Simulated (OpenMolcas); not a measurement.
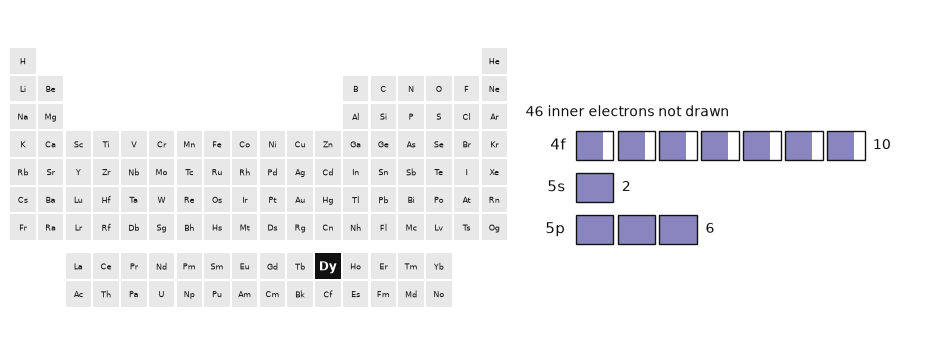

Left, the place of dysprosium in the periodic table; right, the outer shells of the leading configuration of the lowest level: a box for each of the 2l + 1 orbitals, shaded by the share of the shell that is filled, with the electron count at the right.

Multiconfigurational calculation for Dy²⁺ complex (part 1 of 2)

Dy²⁺ with 6 ligands (Cl; octahedron, 2.83 Å), neutralised by 6 outer point charges of +0.67 e, whose field is part of the energies. Computed at this level: state-averaged CASSCF, active space 10 electrons in the shell 4f, basis ANO-RCC-VDZP on the metal and ANO-RCC-VDZP on the ligands, DKH2 scalar Hamiltonian, spin-orbit coupling by RASSI with atomic mean-field integrals (OpenMolcas).

### Key numbers

| quantity | value |
| --- | --- |
| outcome | converged |
| energy of the lowest spin-free term | −14913.58820 hartree |
| energy of the lowest spin-orbit level | −14913.61803 hartree |
| largest spread among components of a term | 0.2 cm⁻¹ |
| hardware | 1 thread of Arm Neoverse V2, 24 GiB of memory available, shared host |
| wall time | 1.9 min |
| peak memory | 0.6 GiB |

### Notes

Without dynamic correlation the splittings between terms come out too large, often by 20 to 50 %. Caveats: high states of lower spin left out of the spin-orbit mixing; distances are set from ionic radii, not optimised; spin-free states above about 42,000 cm⁻¹ are left out of the spin-orbit step.

### The input
```
&GATEWAY
Coord
7

Dy 0.0 0.0 0.0
Cl 2.830000 0.000000 0.000000
Cl 0.000000 2.830000 0.000000
Cl -2.830000 0.000000 0.000000
Cl 0.000000 -2.830000 0.000000
Cl 0.000000 0.000000 2.830000
Cl 0.000000 0.000000 -2.830000
Basis=Dy.ANO-RCC-VDZP,Cl.ANO-RCC-VDZP
Group=XYZ
NoMove
AngMom=0.0 0.0 0.0
AMFI
RICD
XField
3 Angstrom 0
5.430000 0.000000 0.000000 0.666667
0.000000 5.430000 0.000000 0.666667
0.000000 0.000000 5.430000 0.666667
&SEWARD
&RASSCF
FileOrb=start.orb
Symmetry=1
Spin=5
nActEl=10 0 0
Inactive=42 39
Ras2=0 7
CIRoot=35 35 1
SDav=35
CIMx=300
Iter=150 100
PrWF=0.3
OrbListing=Nothing
MaxOrb=0
LevShft=1.0
>>> COPY $Project.JobIph JOB001
&RASSCF
FileOrb=start.orb
Symmetry=1
Spin=3
nActEl=10 0 0
Inactive=42 39
Ras2=0 7
CIRoot=162 162 1
SDav=210
CIMx=300
Iter=150 100
PrWF=0.3
OrbListing=Nothing
MaxOrb=0
CIOnly
LevShft=1.0
>>> COPY $Project.JobIph JOB002
&RASSCF
FileOrb=start.orb
Symmetry=1
Spin=1
nActEl=10 0 0
Inactive=42 39
Ras2=0 7
CIRoot=162 162 1
SDav=196
CIMx=300
Iter=150 100
PrWF=0.3
OrbListing=Nothing
MaxOrb=0
CIOnly
LevShft=1.0
>>> COPY $Project.JobIph JOB003
&RASSI
NrOfJobIphs=3 33 106 31
1 2 3 4 5 6 7 8 9 10 11 12 13 14 15 16 17 18 19 20 21 22 23 24 25 26 27
28 29 30 31 32 33
1 2 3 4 5 6 7 8 9 10 11 12 13 14 15 16 17 18 19 20 21 22 23 24 25 26 27
28 29 30 31 32 33 34 35 36 37 38 39 40 41 42 43 44 45 46 47 48 49 50 51
52 53 54 55 56 57 58 59 60 61 62 63 64 65 66 67 68 69 70 71 72 73 74 75
76 77 78 79 80 81 82 83 84 85 86 87 88 89 90 91 92 93 94 95 96 97 98 99
100 101 102 103 104 105 106
1 2 3 4 5 6 7 8 9 10 11 12 13 14 15 16 17 18 19 20 21 22 23 24 25 26 27
28 29 30 31
IphNames
JOB001
JOB002
JOB003
EJob
SpinOrbit
DIPRint=1.0
SOCoupling=1000.0
Subsets=2
Property=9
'ANGMOM' 1 'ANGMOM' 2 'ANGMOM' 3 'MLTPL  1' 1 'MLTPL  1' 2 'MLTPL  1' 3
'AMFI' 1 'AMFI' 2 'AMFI' 3
SOProperty=3
'ANGMOM' 1 'ANGMOM' 2 'ANGMOM' 3
```

The file start.orb holds starting orbitals from an earlier step. A driver script formed the levels outside the program, from RASSI's spin-orbit matrix and the active-space energies, averaged over the components of each term or state.

Command:
```bash
OMP_NUM_THREADS=1 MOLCAS_MEM=2457 MOLCAS_PROJECT=a pymolcas a.inp > a.log  # once for each step of the input, in one work folder
```

### Output (extracts)
```
--- SEWARD ---
Basis set label: DY.ANO-RCC...7S6P4D2F1G.

      Electronic valence basis set:
      ------------------
      Associated Effective Charge  66.000000 au
      Associated Actual Charge     66.000000 au
      Nuclear Model: Point charge

      Shell  nPrim  nBasis  Cartesian Spherical Contaminant
         s      25       7        X
         p      22       6        X
         d      15       4                 X
         f      11       2                 X
         g       4       1                 X
                  Relativistic Douglas-Kroll-Hess integrals:
                    - DKH order of Hamiltonian: 2
                    - DKH order of Properties : 0
                  Atomic mean-field integrals
--- RASSCF ---
Wave function specifications:
      -----------------------------

      Number of closed shell electrons         162
      Number of electrons in active shells      10
      Max number of holes in RAS1 space          0
      Max nr of electrons in RAS3 space          0
      Number of inactive orbitals               81
      Number of active orbitals                  7
      Number of secondary orbitals              88
      Spin quantum number                      2.0
      State symmetry                             1
Orbital specifications:
      -----------------------

      Symmetry species                           1   2
                                                ag  au
      Frozen orbitals                            0   0
      Inactive orbitals                         42  39
      Active orbitals                            0   7
      RAS1 orbitals                              0   0
      RAS2 orbitals                              0   7
      RAS3 orbitals                              0   0
      Secondary orbitals                        48  40
      Deleted orbitals                           0   0
      Number of basis functions                 90  86
      Number of CSFs                            35
      Number of root(s) required                35
      Iter CI   SX   CI       RASSCF       Energy    max ROT     max BLB   max BLB  Level Ln srch  Step   QN
          iter iter root      energy       change     param      element    value   shift minimum  type update
 Nr of preliminary CI iterations:   1
      Total energies have been shifted. Add               -14000.00 au
        1   1   13    0  -913.17805939    0.00E+00  -4.84E-02   17  61 2 -1.66E-01*  0.63   0.00    SX    NO
        2   1   12    0  -913.45812979   -2.80E-01*  2.08E-02   43  50 2  9.00E-02*  0.77   0.00    SX    NO
        3   1   12    0  -913.49619335   -3.81E-02*  1.77E-02   43  50 2 -7.79E-02*  0.59   0.00    SX    NO
        4   1   11    0  -913.50436271   -8.17E-03* -1.55E-02   41  48 2  7.34E-02*  0.72   0.00    SX    NO
        5   1   12    0  -913.50765023   -3.29E-03*  1.31E-02   43  50 2 -6.32E-02*  0.59   0.57    SX   YES
        6   1   11    0  -913.50998120   -2.33E-03* -1.02E-02   43  50 2  5.08E-02*  0.70   0.58    SX   YES
        7   1   12    0  -913.51140592   -1.42E-03*  8.19E-03   43  50 2 -3.88E-02*  0.61   0.58    SX   YES
        8   1   11    0  -913.51201380   -6.08E-04*  3.59E-03   43  50 2  3.32E-02*  0.68   0.55    LS   YES
        9   1   10    0  -913.51321573   -1.20E-03* -1.08E-03   42  45 1  2.65E-03*  0.65   1.02    QN   YES
       10   1    9    0  -913.51329938   -8.37E-05*  1.27E-03   17  61 2 -1.42E-03*  0.65   2.19    LS   YES
       11   1    9    0  -913.51333439   -3.50E-05* -2.44E-04   41  48 2 -9.74E-04*  0.65   1.01    QN   YES
       12   1    8    0  -913.51333820   -3.80E-06*  1.31E-04   42  45 1 -3.72E-04*  0.65   1.54    LS   YES
       13   1    8    0  -913.51333872   -5.21E-07* -1.20E-04   43  50 2  4.65E-04*  0.65   0.99    QN   YES
       14   1    7    0  -913.51333933   -6.08E-07*  6.35E-05   43  50 2  1.38E-04*  0.65   1.53    LS   YES
       15   1    7    0  -913.51333941   -8.06E-08* -1.74E-05   12  60 1  5.56E-05   0.65   1.00    QN   YES
       16   1    6    0  -913.51333943   -2.82E-08*  2.61E-05   33  81 2 -2.34E-05   0.65   2.50    LS   YES
       17   1    6    0  -913.51333943   -3.80E-10  -1.26E-05   12  60 1 -4.86E-05   0.65   0.51    QN   YES
      Convergence after 17 iterations
       18   1    6    0  -913.51333944   -7.52E-09  -1.26E-05   39  84 2 -4.99E-06   0.65   0.51    QN   YES
      Natural orbitals and occupation numbers for root  1
      sym 2:   1.836984   1.000000   1.163016   1.163016   1.836984   1.836984   1.163016
      Natural orbitals and occupation numbers for root  2
      sym 2:   1.436832   1.265040   1.409725   1.713855   1.588181   1.557340   1.029028
      Natural orbitals and occupation numbers for root  3
      sym 2:   1.583247   1.048045   1.370965   1.116787   1.411641   1.878696   1.590620
::    RASSCF root number  1 Total energy: -14913.58820192
::    RASSCF root number  2 Total energy: -14913.58806824
::    RASSCF root number  3 Total energy: -14913.58806824
::    RASSCF root number  4 Total energy: -14913.58806824
::    RASSCF root number  5 Total energy: -14913.58794543
::    RASSCF root number  6 Total energy: -14913.58794543
::    RASSCF root number  7 Total energy: -14913.58780024
::    RASSCF root number  8 Total energy: -14913.58780024
::    RASSCF root number  9 Total energy: -14913.58780024
::    RASSCF root number 10 Total energy: -14913.58777855
::    RASSCF root number 11 Total energy: -14913.58770306
::    RASSCF root number 12 Total energy: -14913.58770306
::    RASSCF root number 13 Total energy: -14913.58770306
::    RASSCF root number 14 Total energy: -14913.51342149
::    RASSCF root number 15 Total energy: -14913.51342149
::    RASSCF root number 16 Total energy: -14913.51342149
::    RASSCF root number 17 Total energy: -14913.51333974
::    RASSCF root number 18 Total energy: -14913.51330205
::    RASSCF root number 19 Total energy: -14913.51327376
::    RASSCF root number 20 Total energy: -14913.51327376
::    RASSCF root number 21 Total energy: -14913.51327376
::    RASSCF root number 22 Total energy: -14913.47105451
::    RASSCF root number 23 Total energy: -14913.47105451
::    RASSCF root number 24 Total energy: -14913.47105451
::    RASSCF root number 25 Total energy: -14913.47079759
::    RASSCF root number 26 Total energy: -14913.47079759
::    RASSCF root number 27 Total energy: -14913.47055160
::    RASSCF root number 28 Total energy: -14913.47055160
::    RASSCF root number 29 Total energy: -14913.47055160
::    RASSCF root number 30 Total energy: -14913.47021946
--- RASSCF ---
Wave function specifications:
      -----------------------------

      Number of closed shell electrons         162
      Number of electrons in active shells      10
      Max number of holes in RAS1 space          0
      Max nr of electrons in RAS3 space          0
      Number of inactive orbitals               81
      Number of active orbitals                  7
      Number of secondary orbitals              88
      Spin quantum number                      1.0
      State symmetry                             1
Orbital specifications:
      -----------------------

      Symmetry species                           1   2
                                                ag  au
      Frozen orbitals                            0   0
      Inactive orbitals                         42  39
      Active orbitals                            0   7
      RAS1 orbitals                              0   0
      RAS2 orbitals                              0   7
      RAS3 orbitals                              0   0
      Secondary orbitals                        48  40
      Deleted orbitals                           0   0
      Number of basis functions                 90  86
      Number of CSFs                           210
      Number of root(s) required               162
      Iter CI   SX   CI       RASSCF       Energy    max ROT     max BLB   max BLB  Level Ln srch  Step   QN
          iter iter root      energy       change     param      element    value   shift minimum  type update
 Nr of preliminary CI iterations:   1
        1   1    0    0-14913.41243057    0.00E+00   0.00E+00   42  49 2 -9.06E-03*  0.00   0.00    SX    NO
      Natural orbitals and occupation numbers for root  1
      sym 2:   1.406478   1.445118   1.444741   1.442407   1.425006   1.406642   1.429609
      Natural orbitals and occupation numbers for root  2
      sym 2:   1.445056   1.406298   1.442531   1.445160   1.429619   1.425006   1.406330
      Natural orbitals and occupation numbers for root  3
      sym 2:   1.445011   1.429607   1.406703   1.406599   1.425006   1.442358   1.444717
::    RASSCF root number  1 Total energy: -14913.49956581
::    RASSCF root number  2 Total energy: -14913.49956581
::    RASSCF root number  3 Total energy: -14913.49956581
::    RASSCF root number  4 Total energy: -14913.49955952
::    RASSCF root number  5 Total energy: -14913.49955952
::    RASSCF root number  6 Total energy: -14913.49955952
::    RASSCF root number  7 Total energy: -14913.49945450
::    RASSCF root number  8 Total energy: -14913.49943317
::    RASSCF root number  9 Total energy: -14913.49943317
::    RASSCF root number 10 Total energy: -14913.49943317
::    RASSCF root number 11 Total energy: -14913.49941947
::    RASSCF root number 12 Total energy: -14913.49941947
::    RASSCF root number 13 Total energy: -14913.49938906
::    RASSCF root number 14 Total energy: -14913.49938906
::    RASSCF root number 15 Total energy: -14913.49938906
::    RASSCF root number 16 Total energy: -14913.47484860
::    RASSCF root number 17 Total energy: -14913.47484860
::    RASSCF root number 18 Total energy: -14913.47484860
::    RASSCF root number 19 Total energy: -14913.47479676
::    RASSCF root number 20 Total energy: -14913.47479676
::    RASSCF root number 21 Total energy: -14913.47479676
::    RASSCF root number 22 Total energy: -14913.47475449
::    RASSCF root number 23 Total energy: -14913.47475449
::    RASSCF root number 24 Total energy: -14913.47474448
::    RASSCF root number 25 Total energy: -14913.47474448
::    RASSCF root number 26 Total energy: -14913.47474448
::    RASSCF root number 27 Total energy: -14913.46545900
::    RASSCF root number 28 Total energy: -14913.46545900
::    RASSCF root number 29 Total energy: -14913.46545900
::    RASSCF root number 30 Total energy: -14913.46537990
--- RASSCF ---
Wave function specifications:
      -----------------------------

      Number of closed shell electrons         162
      Number of electrons in active shells      10
      Max number of holes in RAS1 space          0
      Max nr of electrons in RAS3 space          0
      Number of inactive orbitals               81
      Number of active orbitals                  7
      Number of secondary orbitals              88
      Spin quantum number                      0.0
      State symmetry                             1
Orbital specifications:
      -----------------------

      Symmetry species                           1   2
                                                ag  au
      Frozen orbitals                            0   0
      Inactive orbitals                         42  39
      Active orbitals                            0   7
      RAS1 orbitals                              0   0
      RAS2 orbitals                              0   7
      RAS3 orbitals                              0   0
      Secondary orbitals                        48  40
      Deleted orbitals                           0   0
      Number of basis functions                 90  86
      Number of CSFs                           196
      Number of root(s) required               162
      Iter CI   SX   CI       RASSCF       Energy    max ROT     max BLB   max BLB  Level Ln srch  Step   QN
          iter iter root      energy       change     param      element    value   shift minimum  type update
 Nr of preliminary CI iterations:   1
        1   1    0    0-14913.33749917    0.00E+00   0.00E+00   42  49 2 -1.58E-02*  0.00   0.00    SX    NO
      Natural orbitals and occupation numbers for root  1
      sym 2:   1.653403   1.120345   1.282172   1.313295   1.653775   1.694806   1.282204
      Natural orbitals and occupation numbers for root  2
      sym 2:   1.747087   1.114491   1.278573   1.290152   1.600506   1.651605   1.317587
      Natural orbitals and occupation numbers for root  3
      sym 2:   1.600480   1.114497   1.317591   1.747039   1.290152   1.651680   1.278560
::    RASSCF root number  1 Total energy: -14913.44553861
::    RASSCF root number  2 Total energy: -14913.44553861
::    RASSCF root number  3 Total energy: -14913.44553861
::    RASSCF root number  4 Total energy: -14913.44549158
::    RASSCF root number  5 Total energy: -14913.44549158
::    RASSCF root number  6 Total energy: -14913.44543575
::    RASSCF root number  7 Total energy: -14913.44543575
::    RASSCF root number  8 Total energy: -14913.44543575
::    RASSCF root number  9 Total energy: -14913.44541466
::    RASSCF root number 10 Total energy: -14913.44541466
::    RASSCF root number 11 Total energy: -14913.44541466
::    RASSCF root number 12 Total energy: -14913.44528998
::    RASSCF root number 13 Total energy: -14913.44520658
::    RASSCF root number 14 Total energy: -14913.44520658
::    RASSCF root number 15 Total energy: -14913.44520658
::    RASSCF root number 16 Total energy: -14913.44518959
::    RASSCF root number 17 Total energy: -14913.44518959
::    RASSCF root number 18 Total energy: -14913.42943048
::    RASSCF root number 19 Total energy: -14913.42943048
::    RASSCF root number 20 Total energy: -14913.42943048
::    RASSCF root number 21 Total energy: -14913.42888519
::    RASSCF root number 22 Total energy: -14913.42888519
::    RASSCF root number 23 Total energy: -14913.41710707
::    RASSCF root number 24 Total energy: -14913.41691050
::    RASSCF root number 25 Total energy: -14913.41691050
::    RASSCF root number 26 Total energy: -14913.41691050
::    RASSCF root number 27 Total energy: -14913.41675455
::    RASSCF root number 28 Total energy: -14913.41675455
::    RASSCF root number 29 Total energy: -14913.41657191
::    RASSCF root number 30 Total energy: -14913.41657191
```

(Continued in part 2.)
